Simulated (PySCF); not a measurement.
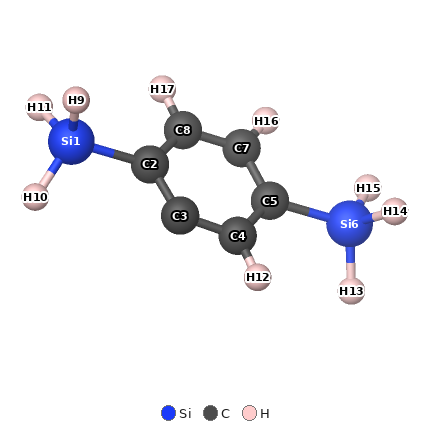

First-order isotropic EPR spectrum (fast tumbling, first derivative) of C₆H₉Si₂, SMILES [SiH3]c1[c]cc([SiH3])cc1, doublet at 9.50 GHz, Lorentzian lines of 0.06 mT full width at half height, from computed g and hyperfine couplings (B3LYP/pcH-1 (IGLO-III on C and IGLO-III on Si), PySCF 2.14.0, at a PBE0-D3(BJ)/def2-SVP geometry (no frequency check), gas phase); values of one conformer, averaged over methyl-type rotors alone; no vibrational averaging; dilute isotopes left out. The SMILES is one Lewis form and needn't show where the spin sits.

Give g and the hyperfine couplings.

Answer. g_iso = 2.0021, which centres the spectrum at 339.0 mT; it spans 2.8 mT.

| nuclei | isotope | a (mT) | a (MHz) |
| --- | --- | --- | --- |
| H12 | ¹H | 1.70 | 47.8 |
| H17 | ¹H | 0.50 | 13.9 |
| H16 | ¹H | 0.28 | 7.8 |
| H13, H14, H15 | ¹H | 0.07 | 1.8 |
| H9, H10, H11 | ¹H | 0.04 | 1.2 |

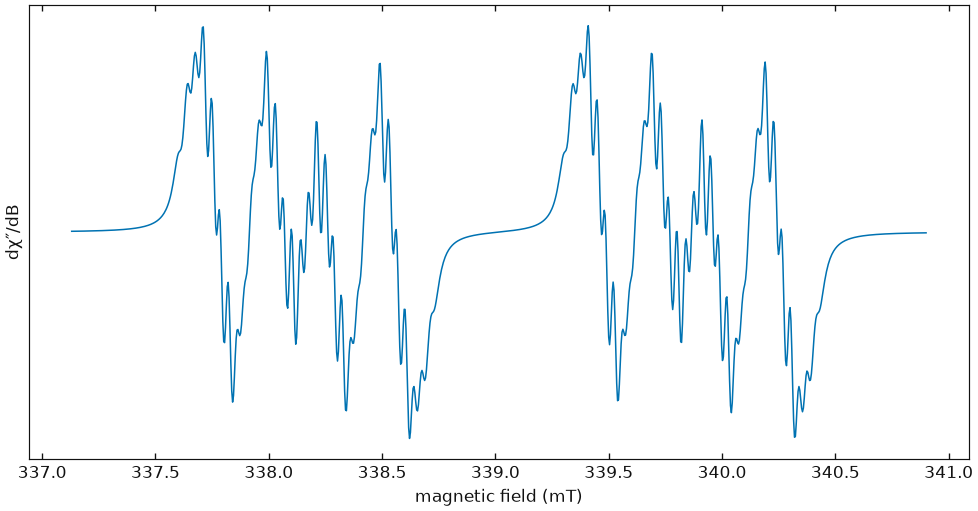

Timing: the PySCF run behind this (17 atoms in its input) needed 2 min on one thread (processor not recorded).
